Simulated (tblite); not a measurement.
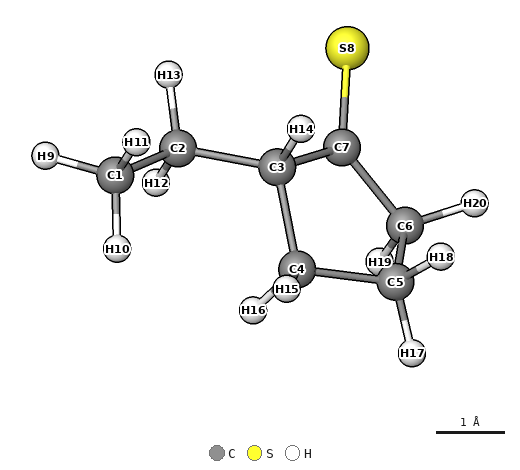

This is the input geometry for a relaxation of C₇H₁₂S. Style: ball-and-stick. Shown from a free direction.

Method: tblite, GFN2-xTB geometry optimisation, gas phase.

```xyz
20

C     2.6105   -0.0527   -0.4477
C     1.5044   -0.3994    0.5422
C     0.2250    0.3778    0.3256
C    -0.4057    0.1220   -1.0683
C    -1.8977    0.3599   -0.8681
C    -2.2216   -0.2703    0.4697
C    -0.9410    0.0000    1.2275
S    -0.8634   -0.0584    2.9024
H     3.5299   -0.5871   -0.1979
H     2.3157   -0.3302   -1.4620
H     2.8133    1.0216   -0.4302
H     1.3087   -1.4855    0.5092
H     1.8860   -0.2010    1.5697
H     0.3984    1.4571    0.4398
H     0.0159    0.7746   -1.8284
H    -0.2443   -0.9244   -1.3572
H    -2.4908   -0.0682   -1.6813
H    -2.0975    1.4343   -0.8455
H    -2.3624   -1.3480    0.3854
H    -3.0885    0.1886    0.9444
```

Q: Predict the outcome.

A: The atom that moves furthest after the best rigid fit is H11 (0.18 Å). Largest moves by element: H 0.18 Å, S 0.17 Å, C 0.09 Å. Near-neighbour distances that change, for instance: C7–S8 1.678 → 1.619 Å, C2–H13 1.114 → 1.092 Å, C3–C7 1.522 → 1.502 Å, C6–C7 1.512 → 1.494 Å. Among the angles between lasting bonds that change: C5–C6–C7 100.8° → 104.8°, C4–C3–C7 100.4° → 104.2°, C3–C7–C6 113.3° → 109.9°. After 69 geometry steps the energy has fallen by 17.6 kJ/mol.

Step by step:

```json
{"step": "0", "E − E(0), kJ/mol": "0.00"}
{"step": "1", "E − E(0), kJ/mol": "-11.77"}
{"step": "2", "E − E(0), kJ/mol": "-12.98"}
{"step": "3", "E − E(0), kJ/mol": "-14.28"}
{"step": "4", "E − E(0), kJ/mol": "-14.76"}
{"step": "5", "E − E(0), kJ/mol": "-15.22"}
{"step": "6", "E − E(0), kJ/mol": "-15.50"}
{"step": "7", "E − E(0), kJ/mol": "-15.89"}
{"step": "8", "E − E(0), kJ/mol": "-16.16"}
{"step": "9", "E − E(0), kJ/mol": "-16.33"}
{"step": "10", "E − E(0), kJ/mol": "-16.44"}
{"step": "13", "E − E(0), kJ/mol": "-16.73"}
{"step": "16", "E − E(0), kJ/mol": "-16.91"}
{"step": "19", "E − E(0), kJ/mol": "-16.98"}
{"step": "22", "E − E(0), kJ/mol": "-17.04"}
{"step": "26", "E − E(0), kJ/mol": "-17.13"}
{"step": "29", "E − E(0), kJ/mol": "-17.21"}
{"step": "32", "E − E(0), kJ/mol": "-17.27"}
{"step": "35", "E − E(0), kJ/mol": "-17.31"}
{"step": "38", "E − E(0), kJ/mol": "-17.33"}
{"step": "41", "E − E(0), kJ/mol": "-17.35"}
{"step": "44", "E − E(0), kJ/mol": "-17.40"}
{"step": "47", "E − E(0), kJ/mol": "-17.45"}
{"step": "50", "E − E(0), kJ/mol": "-17.50"}
{"step": "53", "E − E(0), kJ/mol": "-17.52"}
{"step": "57", "E − E(0), kJ/mol": "-17.56"}
{"step": "60", "E − E(0), kJ/mol": "-17.57"}
{"step": "63", "E − E(0), kJ/mol": "-17.58"}
{"step": "66", "E − E(0), kJ/mol": "-17.58"}
{"step": "69", "E − E(0), kJ/mol": "-17.59"}
```

The structure at the end:

```xyz
20

C     2.6279    0.0019   -0.3765
C     1.4872   -0.4426    0.5286
C     0.1968    0.3347    0.2585
C    -0.4368    0.0764   -1.1145
C    -1.9267    0.3464   -0.8999
C    -2.1865   -0.1913    0.5070
C    -0.8972    0.0096    1.2353
S    -0.7153   -0.1080    2.8396
H     3.5358   -0.5436   -0.1314
H     2.3890   -0.1851   -1.4207
H     2.8238    1.0646   -0.2514
H     1.2958   -1.5087    0.3845
H     1.7669   -0.2937    1.5732
H     0.4164    1.4051    0.3676
H    -0.0120    0.7060   -1.8938
H    -0.2841   -0.9685   -1.3918
H    -2.5490   -0.1333   -1.6533
H    -2.1192    1.4203   -0.9276
H    -2.3956   -1.2654    0.4772
H    -3.0223    0.2857    1.0188
```

The end point in the same view:

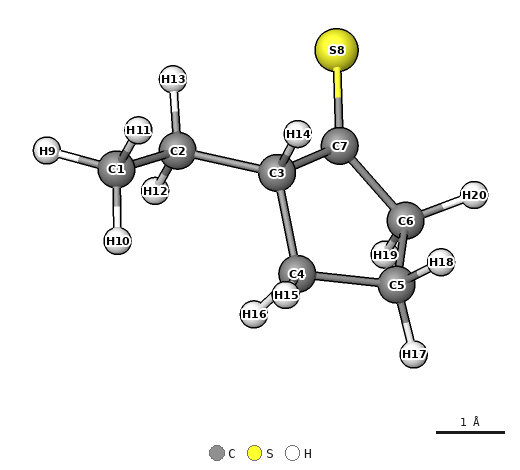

Run time: the GFN2-xTB geometry optimisation behind this (20 atoms in its input) took 0.37 s of wall time on one thread of Arm Neoverse V2, with a peak memory of 0.18 GiB. The host was shared with other jobs, which can slow a run.
